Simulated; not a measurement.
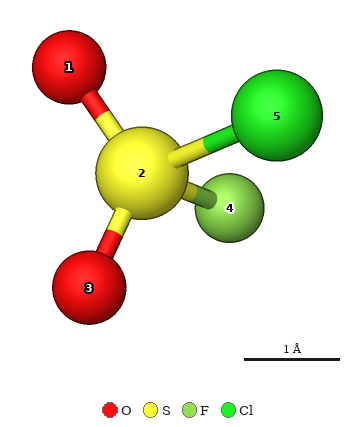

Fig. 1: The starting structure (ball-and-stick view, seen at a tilt; atoms are numbered from 1 in the order of the input).

**SClO2F: geometry relaxation**

System: SClO2F, SMILES O=S(=O)(F)Cl.
Method: HF/6-31G*, RHF.

The geometry comes from this level: PBE0-D4/def2-TZVP. Figures and captions count atoms from 1; the log counts them from 0 in places.

**The program's output**
```
The last accepted step is kept in runs//last_step.txt (removed where the run ends without a failure and the disk answers)
Functional definition: HF
  name "HF"
  exchange = exact_x
  correlation = 0
779 factors; integrals over basis functions are off by at most 1.4e-4 eV
mean field evaluation 1: about -30090.8103 eV, gradient 5.8e1 eV
mean field evaluation 2: about -30090.9462 eV, gradient 5.8e1 eV
mean field evaluation 4: about -30097.1306 eV, gradient 3.3e0 eV
mean field evaluation 8: about -30097.1751 eV, gradient 1.0e-1 eV
mean field -30097.17517886 eV, -1106.0507872249 hartree, gradient 3.2e-5 eV, S^2 0.000000; 0 other end points of the search recorded, 0 dependent functions left out
the calculation of the forces begins
reference -30097.17517886 eV, -1106.0507872249 hartree; 29, 29 occupied and 54, 54 virtual orbitals, 779 factors
relax step   1: F+E_penalty+E_count = -30097.17517886 eV  Δ(F+E_penalty+E_count) = +0.000e0 eV  max|allowed force component| = 6.052e-1 eV/Å  Δτ_max = 0.0000 Å  (37 SCF iters, accepted)
these checks for a lower state are left out or cut short: starts, cluster_reference, orbital_swaps, neighbouring_geometries, increment
779 factors; integrals over basis functions are off by at most 1.4e-4 eV
mean field evaluation 16: about -30097.1832 eV, gradient 9.9e-4 eV
mean field -30097.18324967 eV, -1106.0510838220 hartree, gradient 3.5e-5 eV, S^2 0.000000; 0 other end points of the search recorded, 0 dependent functions left out
the calculation of the forces begins
reference -30097.18324967 eV, -1106.0510838220 hartree; 29, 29 occupied and 54, 54 virtual orbitals, 779 factors
relax step   2: F+E_penalty+E_count = -30097.18324967 eV  Δ(F+E_penalty+E_count) = -8.071e-3 eV  max|allowed force component| = 2.686e-1 eV/Å  Δτ_max = 0.0153 Å  (36 SCF iters, accepted)
these checks for a lower state are left out or cut short: starts, cluster_reference, orbital_swaps, neighbouring_geometries, increment
779 factors; integrals over basis functions are off by at most 1.4e-4 eV
mean field -30097.18457011 eV, -1106.0511323471 hartree, gradient 2.8e-5 eV, S^2 0.000000; 0 other end points of the search recorded, 0 dependent functions left out
the calculation of the forces begins
reference -30097.18457011 eV, -1106.0511323471 hartree; 29, 29 occupied and 54, 54 virtual orbitals, 779 factors
relax step   3: F+E_penalty+E_count = -30097.18457011 eV  Δ(F+E_penalty+E_count) = -1.320e-3 eV  max|allowed force component| = 6.056e-2 eV/Å  Δτ_max = 0.0036 Å  (28 SCF iters, accepted)
these checks for a lower state are left out or cut short: starts, cluster_reference, orbital_swaps, neighbouring_geometries, increment
779 factors; integrals over basis functions are off by at most 1.4e-4 eV
mean field -30097.18463348 eV, -1106.0511346761 hartree, gradient 2.4e-5 eV, S^2 0.000000; 0 other end points of the search recorded, 0 dependent functions left out
the calculation of the forces begins
reference -30097.18463348 eV, -1106.0511346761 hartree; 29, 29 occupied and 54, 54 virtual orbitals, 779 factors
relax step   4: F+E_penalty+E_count = -30097.18463348 eV  Δ(F+E_penalty+E_count) = -6.337e-5 eV  max|allowed force component| = 3.117e-2 eV/Å  Δτ_max = 0.0013 Å  (28 SCF iters, accepted)
these checks for a lower state are left out or cut short: starts, cluster_reference, orbital_swaps, neighbouring_geometries, increment
779 factors; integrals over basis functions are off by at most 1.4e-4 eV
mean field evaluation 32: about -30096.9544 eV, gradient 7.8e-1 eV
mean field -30097.18462922 eV, -1106.0511345194 hartree, gradient 1.1e-5 eV, S^2 0.000000; 0 other end points of the search recorded, 0 dependent functions left out
the calculation of the forces begins
reference -30097.18462922 eV, -1106.0511345194 hartree; 29, 29 occupied and 54, 54 virtual orbitals, 779 factors
relax step   5: F+E_penalty+E_count = -30097.18462922 eV  Δ(F+E_penalty+E_count) = +4.264e-6 eV  max|allowed force component| = 3.619e-2 eV/Å  Δτ_max = 0.0013 Å  (27 SCF iters, rejected (line search))
these checks for a lower state are left out or cut short: starts, cluster_reference, orbital_swaps, neighbouring_geometries, increment
779 factors; integrals over basis functions are off by at most 1.4e-4 eV
mean field -30097.18465148 eV, -1106.0511353375 hartree, gradient 1.1e-5 eV, S^2 0.000000; 0 other end points of the search recorded, 0 dependent functions left out
the calculation of the forces begins
reference -30097.18465148 eV, -1106.0511353375 hartree; 29, 29 occupied and 54, 54 virtual orbitals, 779 factors
relax step   6: F+E_penalty+E_count = -30097.18465148 eV  Δ(F+E_penalty+E_count) = -1.800e-5 eV  max|allowed force component| = 1.034e-3 eV/Å  Δτ_max = 0.0006 Å  (27 SCF iters, accepted)
```

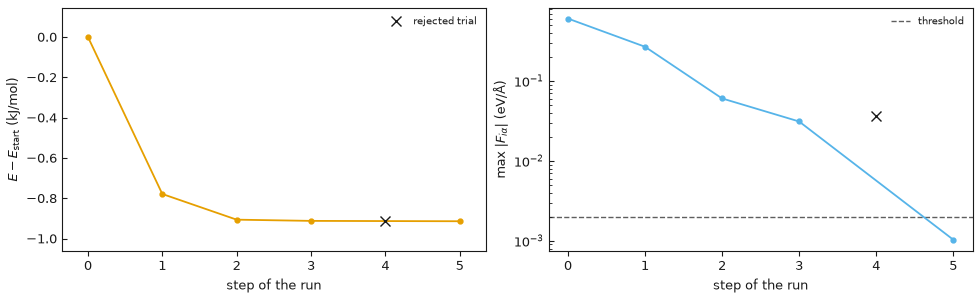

Fig. 2: Progress of the relaxation, step by step (the first geometry is step 0 here and step 1 in the log). The largest move after the best rigid fit is that of Cl5, 0.014 Å. Largest moves by element: Cl 0.014 Å, F 0.009 Å, O 0.008 Å, S 0.004 Å. Among the contacts that change: S2–Cl5 1.994 → 1.977 Å, S2–F4 1.551 → 1.543 Å, O1–S2 1.410 → 1.403 Å. After 5 geometry steps the energy has fallen by 0.91 kJ/mol. The largest force component goes from 0.61 to 0.001 eV/Å. The line search rejected the trial step at point 4 (counted from 0) and went back. (Atoms are counted from 1 in the order of the input.)

```
779 factors; integrals over basis functions are off by at most 1.4e-4 eV
mean field -30097.18465148 eV, -1106.0511353375 hartree, gradient 1.1e-5 eV, S^2 0.000000; 1 other end points of the search recorded, 0 dependent functions left out
the calculation of the forces begins
reference -30097.18465148 eV, -1106.0511353375 hartree; 29, 29 occupied and 54, 54 virtual orbitals, 779 factors
Total energy: -30097.18465148 eV, -1106.0511353375 hartree
Atom 0 at    -0.121794    -0.162620     1.494886 Å, force     0.000869    -0.000384    -0.000422 eV/Å
Atom 1 at     0.100036    -0.141750     0.109938 Å, force    -0.000473     0.000245    -0.000379 eV/Å
Atom 2 at     1.152025    -0.824854    -0.518082 Å, force    -0.000054     0.000094     0.001034 eV/Å
Atom 3 at    -1.208277    -0.603172    -0.566169 Å, force    -0.000379    -0.000062    -0.000220 eV/Å
Atom 4 at     0.078000     1.732406    -0.520573 Å, force     0.000037     0.000108    -0.000012 eV/Å
Dipole moment:    -0.162899     0.301206    -0.202176 e Å
```

**Trajectory as extended XYZ (Å, eV, eV/Å), 6 frames, from step=1 to step=6**
```
5
Properties=species:S:1:pos:R:3:forces:R:3 step=1 energy=-30097.17518
O    -0.1235   -0.1627    1.5030    0.1025  -0.0199  -0.6052
S     0.1002   -0.1451    0.1112    0.0733   0.0166   0.0416
O     1.1580   -0.8289   -0.5222   -0.4647   0.2749   0.2914
F    -1.2147   -0.6088   -0.5684    0.3059   0.1225   0.1532
Cl    0.0800    1.7455   -0.5236   -0.0170  -0.3941   0.1189
5
Properties=species:S:1:pos:R:3:forces:R:3 step=2 energy=-30097.18325
O    -0.1227   -0.1612    1.4986    0.0601  -0.0268  -0.2686
S     0.1013   -0.1418    0.1107   -0.0185  -0.1395   0.0345
O     1.1551   -0.8255   -0.5206   -0.2043   0.1106   0.1494
F    -1.2111   -0.6023   -0.5682    0.1539   0.0288   0.0879
Cl    0.0773    1.7308   -0.5205    0.0088   0.0269  -0.0033
5
Properties=species:S:1:pos:R:3:forces:R:3 step=3 energy=-30097.18457
O    -0.1224   -0.1618    1.4950    0.0142  -0.0084  -0.0057
S     0.1006   -0.1414    0.1102   -0.0606  -0.0317  -0.0278
O     1.1520   -0.8244   -0.5190   -0.0005  -0.0008   0.0174
F    -1.2090   -0.6043   -0.5662    0.0504   0.0235   0.0242
Cl    0.0788    1.7319   -0.5199   -0.0036   0.0174  -0.0080
5
Properties=species:S:1:pos:R:3:forces:R:3 step=4 energy=-30097.18463
O    -0.1224   -0.1624    1.4949    0.0121  -0.0031   0.0080
S     0.1005   -0.1417    0.1102   -0.0312   0.0004  -0.0199
O     1.1518   -0.8248   -0.5187    0.0115  -0.0028   0.0089
F    -1.2080   -0.6034   -0.5659    0.0061   0.0045   0.0024
Cl    0.0781    1.7324   -0.5205    0.0014   0.0010   0.0006
5
Properties=species:S:1:pos:R:3:forces:R:3 step=5 energy=-30097.18463 accepted=F
O    -0.1212   -0.1625    1.4948   -0.0124  -0.0019  -0.0083
S     0.0994   -0.1419    0.1096    0.0362   0.0022   0.0222
O     1.1523   -0.8246   -0.5176   -0.0133  -0.0014  -0.0068
F    -1.2087   -0.6034   -0.5664   -0.0052  -0.0023  -0.0026
Cl    0.0783    1.7323   -0.5204   -0.0053   0.0033  -0.0044
5
Properties=species:S:1:pos:R:3:forces:R:3 step=6 energy=-30097.18465
O    -0.1218   -0.1626    1.4949    0.0009  -0.0004  -0.0004
S     0.1000   -0.1417    0.1099   -0.0005   0.0002  -0.0004
O     1.1520   -0.8249   -0.5181   -0.0001   0.0001   0.0010
F    -1.2083   -0.6032   -0.5662   -0.0004  -0.0001  -0.0002
Cl    0.0780    1.7324   -0.5206    0.0000   0.0001   0.0000
```

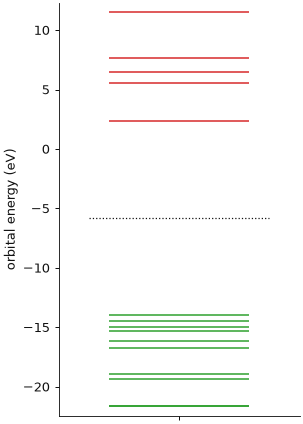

Fig. 3: Orbital energies near the frontier; the dotted line parts filled from empty levels, and levels within 0.02 eV of each other stand side by side. Highest filled −13.97 eV, lowest empty 2.39 eV, 16.36 eV apart.

This output came from the following input.

**Input**
```yaml
crystal:
  periodic: [false, false, false]
  atoms:
    - {symbol: O, position_ang: [-0.123540, -0.162690, 1.503010]}
    - {symbol: S, position_ang: [0.100210, -0.145140, 0.111160]}
    - {symbol: O, position_ang: [1.158000, -0.828940, -0.522160]}
    - {symbol: F, position_ang: [-1.214690, -0.608760, -0.568390]}
    - {symbol: Cl, position_ang: [0.080010, 1.745540, -0.523620]}
basis:
  gaussian:
    orbitals: "6-31G*"
hamiltonian:
  xc: hf
relax:
  f_tol: 0.002
output:
  orbitals: {seedname: orbitals}
```

Run as:
```bash
dft run run.yaml --threads 1 --pin off --max-ram 3480MiB --events-out events.jsonl --progress --plain --runs-dir runs
```

**Summary**

| quantity | value |
| --- | --- |
| outcome | converged |
| total energy | −1106.051135 hartree |
| basis functions | 83 |
| largest force | 0.001 eV/Å |
| SCF solution under orbital rotations | stable |
| HOMO | −13.97 eV |
| LUMO | 2.39 eV |
| dipole moment | 1.91 D |
| hardware | 1 thread of AMD EPYC (Zen 5), 16 GiB of memory available, shared host |
| wall time | 5.1 s |
| peak memory | 0.17 GiB |
